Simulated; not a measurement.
# Quasi-harmonic thermodynamics of YC (hypothetical, Fm-3m)

How much does YC (hypothetical) expand with temperature? The crystal structure is hypothetical: it was made by swapping elements on a known structure type.

Program: an electronic-structure code. Level of theory: DFT PBEsol, scalar-relativistic, plane waves, PAW. Results are calculated unless marked as measured.

## Step 1: The structure

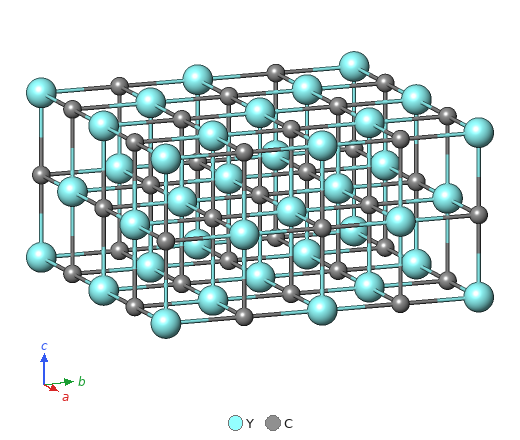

Start, viewed slightly off an axis; yttrium teal, carbon grey. 2×2×1 cells are drawn. This picture shows the conventional cell, with its axes. Some periodic images of atoms are drawn too.

## Step 2: A first coarse run

A cheap single point shows whether the cell is a metal or an insulator and how far it is from rest; that sets the k-mesh and the occupations of what follows.

File input.yaml:

```yaml
crystal:
  lattice:
    - [0.0, 2.54487, 2.54487]
    - [2.54487, 0.0, 2.54487]
    - [2.54487, 2.54487, 0.0]
  atoms:
    - { symbol: "Y", position: [0.0, 0.0, 0.0] }
    - { symbol: C, position: [0.5, 0.5, 0.5] }
kpoints:
  mp_grid: { grid: [6, 6, 6] }
hamiltonian:
  xc: pbesol
scf:
  occupations: { method: gaussian, width: 0.1 }
output:
  forces: true
  stress: true
  eigenvalues: true
```

Started as:

```
> dft run input.yaml --threads 4 --pin off --max-ram 8192MiB --backend cpu --events-out ev --progress --plain --runs-dir out
```

Numbers of over 12 decimals in the logs are rounded to 6 here.

The program printed:

```text
Engine: dft, aarch64-unknown-linux-gnu
Pseudopotentials: kind: paw
Pseudopotential: Y, paw, valence charge 11, recommended cutoff 420 eV (normal), Y.paw
Pseudopotential: C, paw, valence charge 4, recommended cutoff 420 eV (normal), C.paw
Functional definition: PBEsol
  exchange = pbesol_x
  correlation = pbesol_c
Crystal: 2 atoms, lattice volume = 32.963 Å³
Basis set: ecut = 420 eV, 645 PW (Γ), exchange–correlation on 50×50×50 points (8 copies of the dense FFT grid, shifted against one another)
Bands: 12, of which v1, the nominal top of the filled ones, is band 8 counted from 1 (7 counted from 0)
Symmetry: 48 space group operations
Space group: Fm-3m (ITA 225), of the structure as read, at distance tolerance 3.2e-5 Å
k-points: 16 of 216
Non-local potential: Y, projectors of the file, l = 0: 3, l = 1: 2, l = 2: 2, l = 3: 1
Non-local potential: C, projectors of the file, l = 0: 2, l = 1: 2, l = 2: 1
PAW form: soft (Blöchl's): semilocal exchange-correlation on the pseudo side does not see the compensation charge
PAW frozen core: Y, regenerated for the run's functional, and the local potential with it (the file was generated under x = pbe(κ = 0.804, μ = 0.219515), c = pbe(β = 0.066725))
PAW frozen core: C, regenerated for the run's functional, and the local potential with it (the file was generated under x = pbe(κ = 0.804, μ = 0.219515), c = pbe(β = 0.066725))
PAW one-centre angular grid: Y, 590 points (default); XC on 64 Gauss nodes
PAW one-centre angular grid: C, 110 points (default); XC on 64 Gauss nodes
Initial density: superposition of atomic densities (neutral atoms: chi_scale 0, normalization atom), corrected by the library's trained network
Initial wavefunctions: pseudopotential atomic-orbital guess
Functional: x = pbesol(κ = 0.804, μ = 0.123457), c = pbesol(β = 0.046)
SCF iter   1: F=—  HF=-4041.797615 eV  |F-HF|=—  |Δ(HF+E_count)|=         —  Δρ=9.09e-3  dr2=3.73e-2  ethr=1.77e-3  ⟨swp⟩=5.2  Hψ=998  notcnv=0
preconditioner: auto → none  [insulator: Δε(μ)=0.148 eV  Ē_g=16.331 eV  σ=0.100 eV  W_gap=0.70  n_scr=8 (ndim 8)  ℏωp=23.3 eV  f_vac=0.000  D(μ)=0.66/eV (n_scr^D=0)  ε∞_Penn≈3.0]
SCF iter   2: F=—  HF=-4041.787360 eV  |F-HF|=—  |Δ(HF+E_count)|=   1.03e-2  Δρ=1.73e-3  dr2=1.34e-3  ethr=2.49e-4  ⟨swp⟩=1.4  Hψ=333  notcnv=0
SCF iter   3: F=—  HF=-4041.787053 eV  |F-HF|=—  |Δ(HF+E_count)|=   3.07e-4  Δρ=3.07e-4  dr2=1.11e-5  ethr=8.95e-6  ⟨swp⟩=2.0  Hψ=228  notcnv=0
SCF iter   4: F=—  HF=-4041.787055 eV  |F-HF|=—  |Δ(HF+E_count)|=   1.90e-6  Δρ=4.16e-5  dr2=2.38e-7  ethr=7.42e-8  ⟨swp⟩=1.2  Hψ=189  notcnv=0
iter 5 did not close the SCF: its close was put off for the readings that it lacked (scf_convergence_deferred on its scf_iter line)
SCF iter   5: F=-4041.787055 eV  HF=-4041.787055 eV  |F-HF|=2.09e-9  |Δ(HF+E_count)|=   1.13e-7  Δρ=4.76e-6  dr2=3.06e-9  ethr=1.58e-9  ⟨swp⟩=2.4  Hψ=297  notcnv=0
SCF iter   6: F=-4041.787055 eV  HF=-4041.787055 eV  |F-HF|=2.86e-11  |Δ(HF+E_count)|=   2.44e-9  Δρ=6.16e-7  dr2=4.81e-11  ethr=2.04e-11  ⟨swp⟩=2.1  Hψ=621  notcnv=0
SCF 1 converged in 6 iterations: F = -4041.787055 eV  dr2 = 4.81e-11
  greatest PAW one-centre occupation: 0.993 electrons in one spin orbital (limit 2), on the Y atom at site 0 (counted from 0), in its partial waves of l = 0
SCF converged after 6 iterations
Free energy (F): -4041.787055 eV
Harris-Foulkes:  -4041.787055 eV  (|F-HF|=2.86e-11)
Internal energy: -4041.783947 eV  (E = F + TS)
E sigma→0 (E₀):  -4041.785501 eV
Entropy (-TS):   -0.003108 eV (-1.554 meV/atom)
Fermi energy:    9.989518 eV
--- Per-component energies (eV) ---
  E_band       = -75.027239
  E_kinetic    = 389.774132
  E_local      = -571.862169  (includes V_loc(G=0)·N_el)
  E_nonlocal   = 78.240386
  E_hartree    = 173.131316
  E_xc         = -219.295721
  E_vxc        = -257.361211  (∫ρ·V_xc dr)
  E_paw        = -2867.756972  (= ΣΔE_a)
  E_vpaw       = -60.081059  (= ΣTr[D̂ρ^β])
  E_aug_tail   = 0.000010  (compensation charges beyond the density's cutoff)
  E_ewald      = -1024.184804
  E_core_change = 0.169873  (= ΣΔE_core)
  E_smearing   = -0.003108  (= −TS)
  E_closure    = -0.000000  (closes the sum)
  Σ components = -4041.787055   (vs F -4041.787055, Δ=0.00e0)
--- Forces (eV/Å), atoms counted from 1 ---
  atom   1  Y     -0.00000000     0.00000000     0.00000000
  atom   2  C      0.00000000    -0.00000000    -0.00000000
  max |Σ_I F_I| component: 2.30e-30 eV/Å
--- Stress (GPa, compression-positive) ---
       -4.243230       0.000000      -0.000000
        0.000000      -4.243230      -0.000000
       -0.000000       0.000000      -4.243230
  P = ⅓ Tr σ = -4.2432 GPa (-42.432 kbar)
--- Band table (eV; the first three rows and the last of 16) ---
  k-point 0: bands = [... 4 lower, 0.5484, 11.5315, 11.5315, 11.5315, 13.2711, 13.2711, 13.2711, 14.9444]
  k-point 1: bands = [... 4 lower, 1.0209, 9.9018, 10.5115, 10.5115, 13.7235, 13.9078, 13.9078, 16.4249]
  k-point 2: bands = [... 4 lower, 2.0868, 7.7847, 9.3676, 9.3676, 14.6491, 15.3383, 15.3383, 18.2508]
  k-point 15: bands = [... 4 lower, 1.8535, 9.1966, 9.3919, 9.4893, 13.0981, 16.0381, 17.6034, 17.6258]
```

The job ended after 0.79 s (4 threads of Arm Neoverse V2, shared host; peak memory 0.27 GiB; 1.2 s of CPU time).

Reading the cycles: dr2 is the Hartree energy of the density residual (eV), the measure of convergence; HF is the Harris–Foulkes estimate of the energy, which meets the free energy F at convergence.

This step gave:

```
pressure          : -4.243 GPa
volume per atom   : 16.48 Å³
gap on the k-mesh : 0 eV
```

The start is under -4.2 GPa at this level and looks like a metal on this mesh.

## Step 3: Finding the static equilibrium

The vibrations must be taken about the equilibrium of this functional, not about the starting cell, so the structure is relaxed.

Edit input.yaml of step 2 so:

```diff
@@ -9,3 +9,3 @@
 kpoints:
-  mp_grid: { grid: [6, 6, 6] }
+  mp_grid: { grid: [14, 14, 14] }
 hamiltonian:
@@ -18 +18,6 @@
   eigenvalues: true
+relax:
+  adjacent_minimum: "off"
+  f_tol: 0.005
+  max_steps: 80
+  cell: { stress_tol: 0.05 }
```

The program printed:

```text
[...]
Crystal: 2 atoms, lattice volume = 32.963 Å³
Basis set: ecut = 420 eV, 645 PW (Γ), exchange–correlation on 50×50×50 points (8 copies of the dense FFT grid, shifted against one another)
Bands: 12, of which v1, the nominal top of the filled ones, is band 8 counted from 1 (7 counted from 0)
Symmetry: 48 space group operations
[...]
k-points: 104 of 2744
[...]
SCF iter   1: F=—  HF=-4041.770292 eV  |F-HF|=—  |Δ(HF+E_count)|=         —  Δρ=8.25e-3  dr2=2.98e-2  ethr=1.77e-3  ⟨swp⟩=5.2  Hψ=6403  notcnv=0
[...]
SCF iter   6: F=-4041.761894 eV  HF=-4041.761894 eV  |F-HF|=7.76e-10  |Δ(HF+E_count)|=   2.04e-8  Δρ=2.55e-6  dr2=1.39e-9  ethr=4.86e-10  ⟨swp⟩=2.8  Hψ=4649  notcnv=0
SCF 1 converged in 6 iterations: F = -4041.761894 eV  dr2 = 1.39e-9
[...]
relax step   1: F+E_penalty+E_count = -4041.76189446 eV  Δ(F+E_penalty+E_count) = +0.000e0 eV  max|allowed force component| = 5.588e-30 eV/Å  Δτ_max = 0.0000 Å  P = -4.233 GPa  Ω = 32.963 Å³  (6 SCF iters, dr2 threshold 1.00e-7 eV, accepted)
Crystal: 2 atoms, lattice volume = 30.374 Å³
Basis set: ecut = 420 eV, 609 PW (Γ), exchange–correlation on 50×50×50 points (8 copies of the dense FFT grid, shifted against one another)
[...]
iter 1 solved again at ethr=1.30e-4 eV; its pass at ethr=3.10e-3 eV (dr2=1.96e-2 eV) is discarded
[...]
SCF iter   6: F=-4041.747148 eV  HF=-4041.747148 eV  |F-HF|=3.32e-11  |Δ(HF+E_count)|=  3.68e-10  Δρ=3.80e-7  dr2=4.32e-11  ethr=8.72e-12  ⟨swp⟩=1.0  Hψ=3276  notcnv=0
SCF 2 converged in 6 iterations: F = -4041.747148 eV  dr2 = 4.32e-11
relax step   2: F+E_penalty+E_count = -4041.74714773 eV  Δ(F+E_penalty+E_count) = +1.475e-2 eV  max|allowed force component| = 9.532e-31 eV/Å  Δτ_max = 0.0000 Å  P = +7.127 GPa  Ω = 30.374 Å³  energy of the carried Pulay correction = +2.463e-3 eV  (6 SCF iters, dr2 threshold 2.00e-7 eV, rejected (line search))
Crystal: 2 atoms, lattice volume = 31.948 Å³
[...]
SCF iter   6: F=-4041.777575 eV  HF=-4041.777575 eV  |F-HF|=0.00e0  |Δ(HF+E_count)|=  1.27e-11  Δρ=7.64e-8  dr2=1.59e-12  ethr=1.00e-12  ⟨swp⟩=5.2  Hψ=4356  notcnv=0
SCF 3 converged in 6 iterations: F = -4041.777575 eV  dr2 = 1.59e-12
relax step   3: F+E_penalty+E_count = -4041.77757544 eV  Δ(F+E_penalty+E_count) = -1.568e-2 eV  max|allowed force component| = 1.643e-29 eV/Å  Δτ_max = 0.0000 Å  P = -0.318 GPa  Ω = 31.948 Å³  energy of the carried Pulay correction = +9.419e-4 eV  (6 SCF iters, accepted)
[...]
relax step   4: F+E_penalty+E_count = -4041.77772615 eV  Δ(F+E_penalty+E_count) = -1.507e-4 eV  max|allowed force component| = 2.021e-30 eV/Å  Δτ_max = 0.0000 Å  P = +0.016 GPa  Ω = 31.868 Å³  energy of the carried Pulay correction = +1.017e-3 eV  (6 SCF iters, dr2 threshold 2.00e-7 eV, accepted)
Basis set: ecut = 420 eV, 609 PW (Γ), exchange–correlation on 48×48×48 points (8 copies of the dense FFT grid, shifted against one another)
[...]
SCF iter   8: F=-4041.776885 eV  HF=-4041.776885 eV  |F-HF|=4.55e-13  |Δ(HF+E_count)|=    0.00e0  Δρ=2.24e-10  dr2=1.43e-17  ethr=1.00e-12  ⟨swp⟩=2.0  Hψ=3316  notcnv=0
SCF 5 converged in 8 iterations: F = -4041.776885 eV  dr2 = 1.43e-17
relax step   5: F+E_penalty+E_count = -4041.77688479 eV  Δ(F+E_penalty+E_count) = +8.414e-4 eV  max|allowed force component| = 2.671e-30 eV/Å  Δτ_max = 0.0000 Å  P = -0.026 GPa  Ω = 31.868 Å³  stress off target by 2.56e-2 GPa  SCF on the basis re-selected at this cell (its energy is not comparable with the rows above)  (8 SCF iters)
basis re-selected at this cell: Δ(F+E_penalty+E_count) = +8.414e-4 eV, ΔP = -0.042 GPa vs the last step (what re-selecting the basis moved, of the pressure what is left beyond the Pulay correction that the steps carried, after the strain that the cell walked since its last selection, with what the two solves' SCF thresholds leave and, on support functions, any second-order correction that the steps lacked; it is no measure of the basis error at this ecutwfc). The dense FFT grid was sized anew with the basis: this SCF ran on 24×24×24 points, the steps before it on 25×25×25, so part of this shift can come from that change (see relax.cell in the input reference). [rest of the remark cut]
SCF converged after 8 iterations
Free energy (F): -4041.776885 eV
[...]
Internal energy: -4041.770244 eV  (E = F + TS)
E sigma→0 (E₀):  -4041.773564 eV
Entropy (-TS):   -0.006641 eV (-3.321 meV/atom)
Fermi energy:    10.397422 eV
[...]
--- Stress (GPa, compression-positive) ---
       -0.025611      -0.000000      -0.000000
       -0.000000      -0.025611      -0.000000
       -0.000000      -0.000000      -0.025611
  P = ⅓ Tr σ = -0.0256 GPa (-0.256 kbar)
--- Band table (eV; the first three rows and the last of 104) ---
  k-point 0: bands = [... 4 lower, 0.9106, 12.0089, 12.0089, 12.0089, 13.7450, 13.7450, 13.7450, 15.4958]
  k-point 1: bands = [... 4 lower, 1.0089, 11.5750, 11.7288, 11.7288, 13.8925, 13.8925, 13.9041, 15.8438]
  k-point 2: bands = [... 4 lower, 1.2884, 10.6759, 11.1488, 11.1488, 14.1451, 14.2513, 14.2513, 16.6976]
  k-point 103: bands = [... 4 lower, 2.3639, 9.4651, 9.6869, 9.7833, 14.4416, 15.7759, 18.3089, 18.6256]
--- Relaxed structure (4 steps of the walk, 3 accepted, 1 SCFs on fresh bases) ---
  F+E_penalty+E_count = -4041.77688479 eV   max|allowed force component| = 2.671e-30 eV/Å   (the final SCF, on the basis selected at the relaxed cell)
  cell:  # Å, volume = 31.8684 Å³
    - [0, 2.516384, 2.516384]
    - [2.516384, 0, 2.516384]
    - [2.516384, 2.516384, 0]
  atoms:
    - { symbol: Y, position: [0, 0, 0] }
    - { symbol: C, position: [0.5, 0.5, 0.5] }
```

The job ended after 3.1 s (4 threads; peak memory 0.35 GiB).

The steps of the relaxation:

```csv
step,energy less that of the first step (eV),largest force component (eV/Å),pressure (GPa),volume (Å³)
1,0.0000,0.0000,-4.23,32.96
2,0.0147,0.0000,7.13,30.37
3,-0.0157,0.0000,-0.32,31.95
4,-0.0158,0.0000,0.02,31.87
5*,-0.0150,0.0000,-0.03,31.87
```

Relaxation steps marked * repeat the geometry before them on a plane-wave basis chosen anew for their cell, so energy and pressure can jump there. Relaxation step 2 was tried and not accepted.

Forces are held to the 48 operations that the run works with; a distortion that breaks them can't arise in this run.

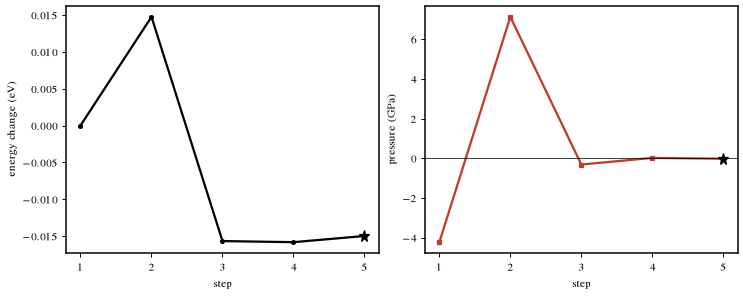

Energy and pressure along the relaxation. Stars mark steps on a basis chosen anew.

```csv
"conventional cell, symmetrised",before,after,change
a (Å),5.090,5.033,-1.1 %
b (Å),5.090,5.033,-1.1 %
c (Å),5.090,5.033,-1.1 %
volume (Å³/atom),16.48,15.93,-3.3 %
```

Final coordinates:

```
Y C
1.0
     0.00000    2.51638    2.51638
     2.51638    0.00000    2.51638
     2.51638    2.51638    0.00000
Y C
1 1
Direct
  0.00000 0.00000 0.00000
  0.50000 0.50000 0.50000
```

This step gave:

```yaml
pressure: -0.02561 GPa
volume_per_atom: 15.93 Å³
```

The relaxation ends with a pressure of -0.03 GPa.

## Step 4: Tight relaxation

The thresholds are tightened for a last relaxation ahead of the phonons, and where mesh or smearing change with them the cell follows.

File input.yaml:

```yaml
crystal:
  lattice:
    - [0.0, 2.5163843632, 2.5163843632]
    - [2.5163843632, 0.0, 2.5163843632]
    - [2.5163843632, 2.5163843632, 0.0]
  atoms:
    - { symbol: "Y", position: [0.0, 0.0, 0.0] }
    - { symbol: C, position: [0.5, 0.5, 0.5] }
kpoints:
  mp_grid: { grid: [16, 16, 16] }
hamiltonian:
  xc: pbesol
scf:
  occupations: { method: methfessel_paxton, width: 0.15 }
output:
  forces: true
  stress: true
  eigenvalues: true
relax:
  adjacent_minimum: "off"
  f_tol: 0.001
  max_steps: 60
  cell: { stress_tol: 0.01 }
```

The program printed:

```text
[...]
Crystal: 2 atoms, lattice volume = 31.868 Å³
Basis set: ecut = 420 eV, 609 PW (Γ), exchange–correlation on 48×48×48 points (8 copies of the dense FFT grid, shifted against one another)
Bands: 12, of which v1, the nominal top of the filled ones, is band 8 counted from 1 (7 counted from 0)
Symmetry: 48 space group operations
[...]
k-points: 145 of 4096
[...]
k-point 144: bands = [... 4 lower, 2.3898, 9.3778, 9.7171, 9.7171, 15.1067, 15.1067, 18.3098, 18.7729]
--- Relaxed structure (1 steps of the walk, 1 accepted, 1 SCFs on fresh bases) ---
[...]
cell:  # Å, volume = 31.8684 Å³
    - [0.0, 2.5163843632, 2.5163843632]
    - [2.5163843632, 0.0, 2.5163843632]
    - [2.5163843632, 2.5163843632, 0.0]
  atoms:
    - { symbol: Y, position: [0.0, 0.0, 0.0] }
    - { symbol: C, position: [0.500000, 0.500000, 0.500000] }
[key lines of the parts left out:]
SCF converged after 5 iterations
Free energy (F): -4041.771098 eV
Fermi energy:    10.384583 eV
P = ⅓ Tr σ = -0.0059 GPa (-0.059 kbar)
```

Wall time 1.6 s (4 threads); peak memory 0.36 GiB; 5.7 s of CPU time.

Little changed from the start: no atom moved by 0.005 Å and no cell edge by 0.1 %.

This step gave:

```
pressure : -0.005940 GPa
```

The residual pressure is -0.0059 GPa, small enough for phonons.

(Part 1 of 4 ends here.)

[Logs are printed without paths, hosts, clocks, repeated set-up lines and the standing remarks that a program may print on its own settings, such as how far it seeks lower states.]

[Hosts, paths, dates, database ids (printed as entryN), source tags and the programs' standing remarks are cut or masked in the printed files.]

[A step with changed settings may run another functional than the one named; its input shows which.]
